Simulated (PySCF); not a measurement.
C₅H₅, charge +1, SMILES `C1=C[CH+]C=C1`.

Level of theory: def2-SVP basis (PySCF), at a geometry from GFN2-xTB. No frequency check shows the geometry to be a minimum.

Input

```python
import numpy as np
from pyscf import gto, scf, dft, mcscf, mrpt
from pyscf.mcscf import avas

def solve(mol, dm0=None, hcore=None):
    mf = scf.ROHF(mol) if mol.spin else scf.RHF(mol)
    mf = mf.density_fit(auxbasis='def2-universal-jkfit')
    mf.conv_tol, mf.max_cycle = 1e-8, 80
    if hcore is not None:
        mf.get_hcore = lambda *args: hcore
    mf.kernel(dm0)
    if not mf.converged:
        mf = mf.newton().run(mf.mo_coeff, mf.mo_occ, max_cycle=30)
    assert mf.converged, 'SCF not converged'
    return mf

mol = gto.M(atom='''
C     -0.77759     0.93739     0.00000
C     -1.17948    -0.34998     0.00000
C      0.00045    -1.17153     0.00000
C      1.17964    -0.34926     0.00000
C      0.77696     0.93786     0.00000
H     -1.36646     1.83922     0.00000
H     -2.18650    -0.72643     0.00000
H      0.00084    -2.25461     0.00000
H      2.18689    -0.72509     0.00000
H      1.36529     1.84005     0.00000
''', basis='def2-svp', charge=1, spin=0, verbose=4)
mf = solve(mol)
ncas, nel, orbs = avas.avas(mf, ['C 2pz'], threshold=0.5, openshell_option=3)
print('active space', nel, ncas)
assert 2 <= ncas <= 10, 'active space too large or empty'
mc = mcscf.CASSCF(mf, ncas, nel)
mc.natorb, mc.max_cycle_macro = True, 60
mc.fix_spin_(ss=mol.spin / 2 * (mol.spin / 2 + 1))
mc.kernel(orbs)
occ = mc.mo_occ[mc.ncore:mc.ncore + ncas]
print('natural occupations', occ.round(4))
e2 = mrpt.NEVPT(mc).kernel()
out = dict(c=mc.mo_coeff[:, mc.ncore:mc.ncore + ncas], occ=occ, e=mc.e_tot, e2=e2, ehf=mf.e_tot, ok=mc.converged, nel=nel, w0=abs(mc.ci).max() ** 2, dm=mc.make_rdm1())
# the other spin state at the same geometry
other = mol.copy().set(spin=2).build()
mo = scf.ROHF(other).density_fit(auxbasis='def2-universal-jkfit').run()
na = (nel + other.spin) // 2
m2 = mcscf.CASSCF(mo, ncas, (na, nel - na))
m2.natorb = True
m2.fix_spin_(ss=other.spin / 2 * (other.spin / 2 + 1))
m2.kernel(mc.mo_coeff)
e2o = mrpt.NEVPT(m2).kernel()
print('other state above this one / eV: CASSCF', (m2.e_tot - mc.e_tot) * 27.211386, 'NEVPT2', (m2.e_tot + e2o - mc.e_tot - e2) * 27.211386)
np.savez('result.npz', eo=m2.e_tot, e2o=e2o, oko=m2.converged, occo=m2.mo_occ[mc.ncore:mc.ncore + ncas], co=m2.mo_coeff[:, mc.ncore:mc.ncore + ncas], **out)
```

Launched as:

```sh
OMP_NUM_THREADS=1 python input.py
```

The run took 16 s on 1 thread of Intel(R) Xeon(R) Platinum 8488C (Sapphire Rapids), with other jobs on the host, peak memory 0.24 GiB.

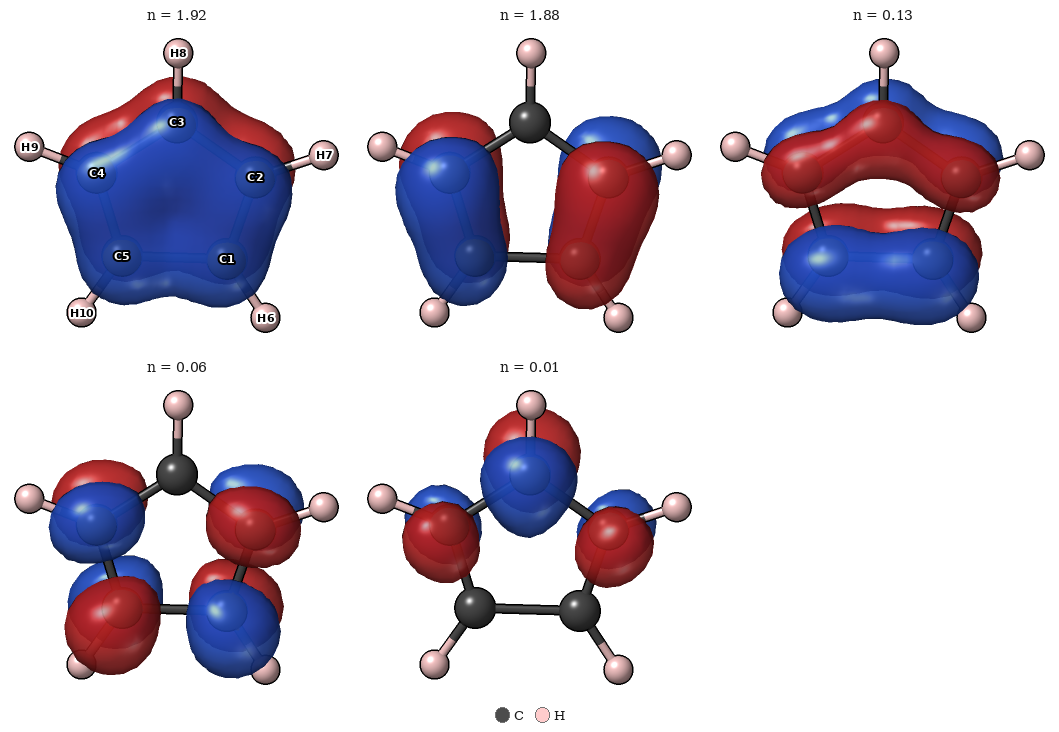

Natural orbitals of the π active space, CASSCF(4,5), singlet state, in order of falling occupation.

How multiconfigurational is the state?

Answer. The leading determinant weighs 0.90; the effective number of unpaired electrons, Σ n²(2−n)², is 0.15; the most occupied of the weakly occupied orbitals holds 0.13 e, as in an ordinary closed-shell π system. The active space lowers the energy by 1.64 eV against Hartree–Fock.

Where does the lowest triplet lie relative to the singlet, at this geometry and within this active space?

Answer. 0.10 eV above it by strongly contracted NEVPT2 (+0.31 eV by CASSCF); a small basis tends to put such gaps a few tenths of an eV too high. This is a vertical energy for π states alone; a state that uses lone pairs or σ orbitals may lie lower.
